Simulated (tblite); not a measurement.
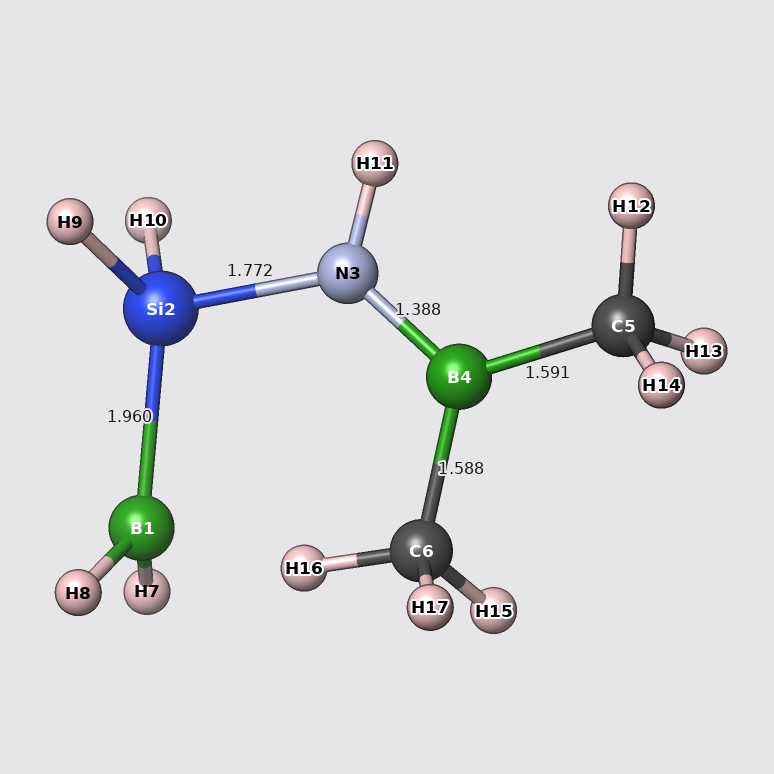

Bond lengths are marked in Å; every bond is drawn as one stick. The computed structure is the end point of a GFN2-xTB optimisation. A GFN2-xTB frequency run at this geometry shows a minimum.

Assign a bond order to each marked bond.

Answer. B1–Si2 single; Si2–N3 single; N3–B4 single; B4–C5 single; B4–C6 single.

Give the structure as SMILES.

Answer. B[SiH2]NB(C)C

The GFN2-xTB harmonic vibrations run behind this (17 atoms in its input) needed 0.85 s of wall time on one thread of Arm Neoverse N1, with a peak memory of 0.18 GiB. The host was shared, so the time is rough.
